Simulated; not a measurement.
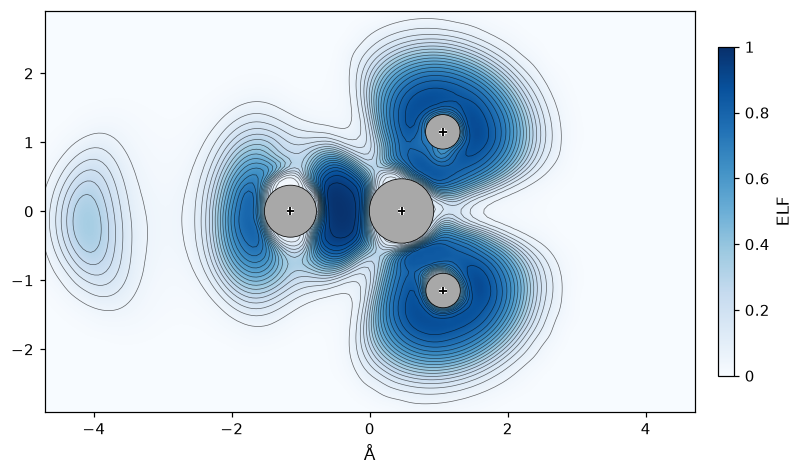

The ELF on a plane through atoms (crosses mark nuclei in the plane; grey discs cover the cores).

Computed with isolated molecule in a Gaussian basis; Kohn-Sham density functional theory, functional PBE0.

Candidates:
A. C2H5ClSi (charge +1, doublet)
B. CBF3Ga (charge +1)
C. C2HSi2 (doublet)

> Which candidate gave the map?

Candidate B: CBF3Ga on the plane of atoms C1, B2 and F3, which holds C, B and F. B–F (1.30 Å): the ELF peaks at about 0.85 between the atoms: a shared but strongly polarised pair. C–B (1.61 Å): the ELF peaks at about 1 between the atoms (a covalent bond).

Time and hardware: 3 timed runs behind this (inputs of 5 to 9 atoms) took 7.5 to 20 s of wall time each, on 1 to 2 threads of Intel Xeon 6975P-C (Granite Rapids). The hosts were shared with other jobs. The program was a development build.
